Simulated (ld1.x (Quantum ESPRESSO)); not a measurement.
## Pseudopotential generation, with input and output: Ti

Titanium (Ti, Z = 22), core [Ne] 3s2, reference valence 3p6 3d2 4s1.5 4p0.5, valence charge 10. Level asked for: ultrasoft potential, PBE, fully relativistic, made with ld1.x (Quantum ESPRESSO) 7.5.

### What the run reported

- outcome: ended with an error
- hardware: 1 CPU thread, shared host

### Diagnosis

The generator stopped with the message “find_q: too many iterations”. In words: no Bessel wave vectors were found that match the logarithmic derivative at the chosen radius.

### Input file
```
 &input
   title='Ti', zed=22., rel=2, dft='PBE', iswitch=3,
   config='[Ar] 3d2 4s1.5 4p0.5 4f-2', rel_dist='average',
   nld=7, rlderiv=2.45, eminld=-5.0, emaxld=5.0, deld=0.02
 /
 &inputp
   pseudotype=3, tm=.true., lloc=-1, rcloc=1.35,
   nlcc=.true., new_core_ps=.true., rcore=0.75,
   which_augfun='PSQ', rmatch_augfun=1.00,
   file_pseudopw='Ti.UPF', file_wfcaegen='ae.wfc', file_wfcncgen='nc.wfc', file_beta='beta', file_chi='chi', file_wfcusgen='us.wfc'
 /
8
4S  1  0   1.50   0.00  2.10  2.25  0.0
4S  1  0   0.00   2.30  2.10  2.25  0.0
3P  2  1   6.00   0.00  1.75  2.10  0.0
4P  3  1   0.50   0.00  1.75  2.10  0.0
3D  3  2   2.00   0.00  0.95  1.25  0.0
3D  3  2   0.00   2.40  0.95  1.25  0.0
4F  4  3  -2.00   0.25  1.35  1.65  0.0
4F  4  3  -2.00   1.25  1.35  1.65  0.0
 &test
   configts(1)='3p6 3d2 4s1.5 4p0.5'
 /
```

Launched with:
```bash
ld1.x < Ti.in > Ti.out
```

### Log
```
     Program LD1 v.7.5
     --------------------------- All-electron run ----------------------------

     Ti
     dirac relativistic calculation

     atomic number is 22.00
     dft =PBE   lsd =0 sic =0 latt =0  beta=0.20 tr2=1.0E-14
     Exchange-correlation= PBE
                           (   1   4   3   4   0   0   0)
     mesh =1177 r(mesh) = 100.37945 a.u. xmin = -7.00 dx = 0.01250
     1 Ry =  13.60569312 eV, c = 137.03599908

     n l j   nl                  e(Ry)          e(Ha)          e(eV)
     Spin orbit split results
     1 0 0.5 1S 1( 2.00)      -357.8479      -178.9240     -4868.7690
     2 0 0.5 2S 1( 2.00)       -39.5045       -19.7522      -537.4859
     2 1 0.5 2P 1( 2.00)       -32.9763       -16.4881      -448.6653
     2 1 1.5 2P 1( 4.00)       -32.5520       -16.2760      -442.8927
     3 0 0.5 3S 1( 2.00)        -4.6532        -2.3266       -63.3099
     3 1 0.5 3P 1( 2.00)        -2.9385        -1.4692       -39.9799
     3 1 1.5 3P 1( 4.00)        -2.8901        -1.4451       -39.3222
     3 2 1.5 3D 1( 0.80)        -0.3616        -0.1808        -4.9202
     3 2 2.5 3D 1( 1.20)        -0.3582        -0.1791        -4.8734
     4 0 0.5 4S 1( 1.50)        -0.3575        -0.1788        -4.8642
     4 1 0.5 4P 1( 0.17)        -0.1328        -0.0664        -1.8064
     4 1 1.5 4P 1( 0.33)        -0.1307        -0.0653        -1.7780
     Averaged results
     1 0     1S 1( 2.00)      -357.8479      -178.9240     -4868.7690
     2 0     2S 1( 2.00)       -39.5045       -19.7522      -537.4859
     2 1     2P 1( 6.00)       -32.6934       -16.3467      -444.8169
     3 0     3S 1( 2.00)        -4.6532        -2.3266       -63.3099
     3 1     3P 1( 6.00)        -2.9062        -1.4531       -39.5414
     3 2     3D 1( 2.00)        -0.3596        -0.1798        -4.8921
     4 0     4S 1( 1.50)        -0.3575        -0.1788        -4.8642
     4 1     4P 1( 0.50)        -0.1314        -0.0657        -1.7875

     final scf error:  3.4E-15 reached in  24 iterations

     Etot =   -1707.036919 Ry,    -853.518459 Ha,  -23225.420465 eV

     Ekin =    1723.678515 Ry,     861.839257 Ha,   23451.840912 eV
     Encl =   -4059.727191 Ry,   -2029.863595 Ha,  -55235.402323 eV
     Eh   =     712.852608 Ry,     356.426304 Ha,    9698.853825 eV
     Exc  =     -83.840850 Ry,     -41.920425 Ha,   -1140.712879 eV

     normalization and overlap integrals

     s(1S/1S) =  1.000000  <r> =   0.0696  <r2> =    0.0065  r(max) =   0.0455
     s(2S/2S) =  1.000000  <r> =   0.3248  <r2> =    0.1248  r(max) =   0.2682
     s(2P/2P) =  1.000000  <r> =   0.2881  <r2> =    0.1025  r(max) =   0.2169
     s(2P/2P) =  1.000000  <r> =   0.2907  <r2> =    0.1043  r(max) =   0.2196
     s(3S/3S) =  1.000000  <r> =   1.0069  <r2> =    1.1699  r(max) =   0.8685
     s(3P/3P) =  1.000000  <r> =   1.0803  <r2> =    1.3760  r(max) =   0.9016
     s(3P/3P) =  1.000000  <r> =   1.0885  <r2> =    1.3969  r(max) =   0.9016
     s(3D/3D) =  1.000000  <r> =   1.5896  <r2> =    3.4249  r(max) =   0.9841
     s(3D/3D) =  1.000000  <r> =   1.5956  <r2> =    3.4522  r(max) =   0.9841
     s(4S/4S) =  1.000000  <r> =   3.4755  <r2> =   13.9228  r(max) =   2.8834
     s(4P/4P) =  1.000000  <r> =   4.7384  <r2> =   26.4445  r(max) =   3.7489
     s(4P/4P) =  1.000000  <r> =   4.7732  <r2> =   26.8335  r(max) =   3.7960

     ------------------------ End of All-electron run ------------------------

     --------------------- Generating US pseudopotential ---------------------

      Generating local potential from pseudized AE potential:
      Matching radius rcloc =   1.3500

      Local pseudo, rcloc= 1.362 Estimated cut-off energy=    13.28 Ry

      Computing core charge for nlcc:

       r > 0.76 : true rho core
      Core charge pseudized with two Bessel functions
      Integrated core pseudo-charge :   3.32

     Fully relativistic calculation: |psi|^2

     Wfc 4S LC norm =  0.99997721 SC norm =  0.00002034 missing  0.00000245

     Wfc 3P LC norm =  0.99980964 SC norm =  0.00019030 missing  0.00000006

     Wfc 3P LC norm =  0.99981190 SC norm =  0.00018788 missing  0.00000021

     Wfc 4P LC norm =  0.99998762 SC norm =  0.00001165 missing  0.00000073

     Wfc 4P LC norm =  0.99998778 SC norm =  0.00000889 missing  0.00000333

     Wfc 3D LC norm =  0.99990044 SC norm =  0.00009954 missing  0.00000002

     Wfc 3D LC norm =  0.99990098 SC norm =  0.00009626 missing  0.00000277
      Wfc-us  4S rcutus= 2.246  Estimated cut-off energy=    23.66 Ry
      Wfc-us  4S rcutus= 2.246  Estimated cut-off energy=    11.86 Ry
      Wfc-us  3P rcutus= 2.083  Estimated cut-off energy=    19.90 Ry
      Wfc-us  3P rcutus= 2.083  Estimated cut-off energy=    19.88 Ry
      Wfc-us  4P rcutus= 2.083  Estimated cut-off energy=    37.81 Ry
      Wfc-us  4P rcutus= 2.083  Estimated cut-off energy=    37.76 Ry
      Wfc-us  3D rcutus= 1.264  Estimated cut-off energy=    70.50 Ry
      Wfc-us  3D rcutus= 1.264  Estimated cut-off energy=    70.49 Ry
      Wfc-us  3D rcutus= 1.264  Estimated cut-off energy=    86.72 Ry
      Wfc-us  3D rcutus= 1.264  Estimated cut-off energy=    86.57 Ry
      Wfc-us  4F rcutus= 1.664  Estimated cut-off energy=    50.55 Ry
      Wfc-us  4F rcutus= 1.664  Estimated cut-off energy=    50.55 Ry
      Wfc-us  4F rcutus= 1.664  Estimated cut-off energy=    51.34 Ry
      Wfc-us  4F rcutus= 1.664  Estimated cut-off energy=    51.34 Ry

 %%%%%%%%%%%%%%%%%%%%%%%%%%%%%%%%%%%%%%%%%%%%%%%%%%%%%%%%%%%%%%%%%%%%%%%%%%%%%%
     Error in routine find_q (1):
     too many iterations
 %%%%%%%%%%%%%%%%%%%%%%%%%%%%%%%%%%%%%%%%%%%%%%%%%%%%%%%%%%%%%%%%%%%%%%%%%%%%%%

     stopping ...
```

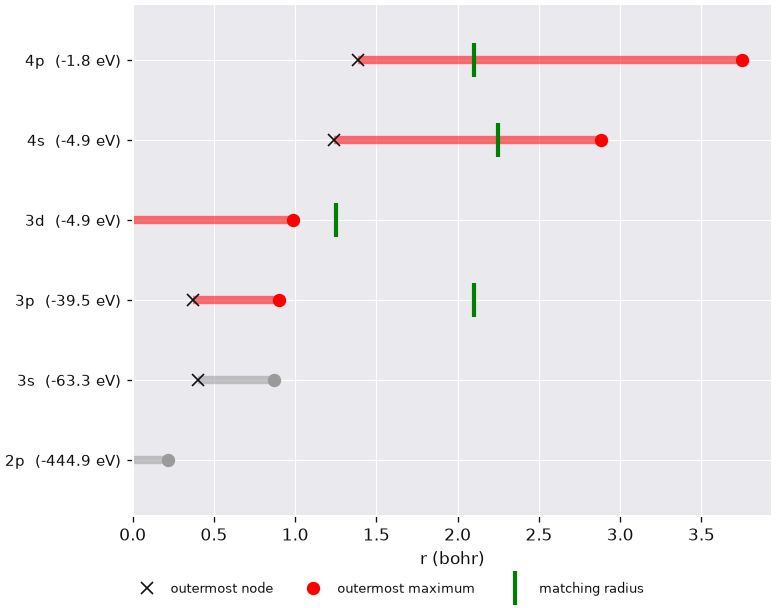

Outer shells of the all-electron reference atom: each bar runs from the outermost node (or the nucleus) to the outermost maximum of u(r); the tick is the radius chosen for the pseudo-wave. Shells without a tick have no pseudo-wave of their own. Levels, nodes and maxima are from ld1.x, scalar-relativistic.

- Radii against the shells: 3p: 2.10 bohr, outside the maximum; 3d: 1.25 bohr, outside the maximum; 4s: 2.25 bohr, between node and maximum; 4p: 2.10 bohr, between node and maximum.

The run behind this lasted 0.17 s of wall time on one thread (processor not recorded).
